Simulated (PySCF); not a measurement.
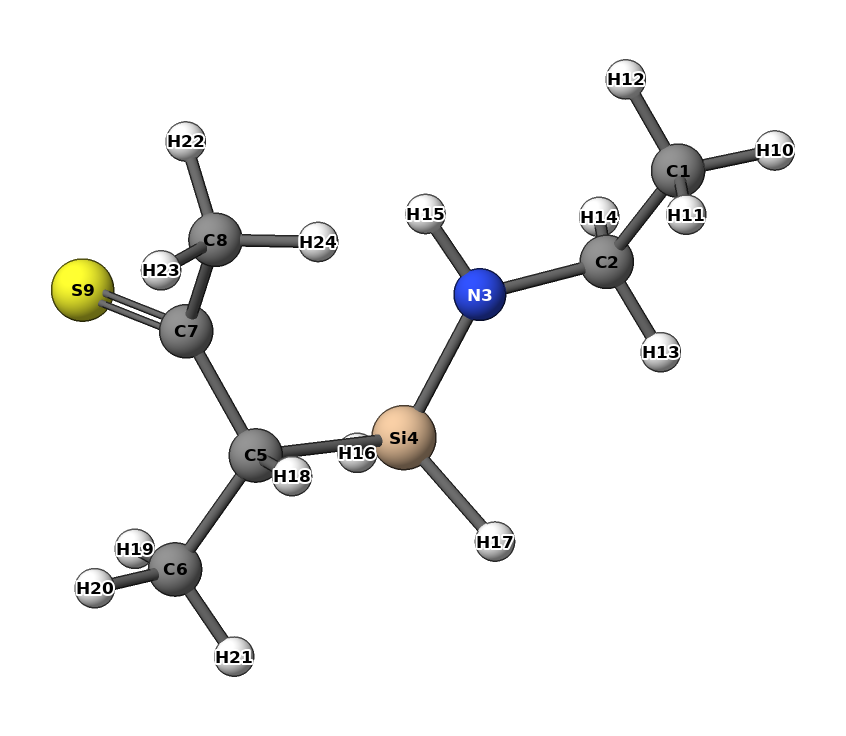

The questions are on isotropic NMR shieldings of the C atoms. The geometry was computed by an optimisation with GFN2-xTB. No frequency run is at hand to confirm it as a minimum. Method: GIAO PBE0/pcSseg-1 NMR shielding, non-relativistic, gas phase (PySCF 2.14.0).

Which C atom is the most shielded (lowest chemical shift)?

Answer. C6 (167.2 ppm).

Which C atom is the least shielded (highest chemical shift)?

Answer. C7 (−89.3 ppm).

How wide is the range of C shifts?

Answer. 256.5 ppm.

List the isotropic NMR shieldings of the C atoms.

| atom | σ (ppm) |
| --- | --- |
| C1 | 164.9 |
| C2 | 144.9 |
| C5 | 133.0 |
| C6 | 167.2 |
| C7 | −89.3 |
| C8 | 140.2 |

The geometry is semi-empirical. Around Si such bond lengths and angles can be off by a tenth of an ångström or more and by several degrees, and values that hang on the shape move with them.

Time and hardware: the PBE0/pcSseg-1 NMR shielding run behind this (24 atoms in its input) took 58 s on one thread of Intel Xeon 6975P-C, with a peak memory of 1.1 GiB. The host was shared with other jobs, which can slow a run.
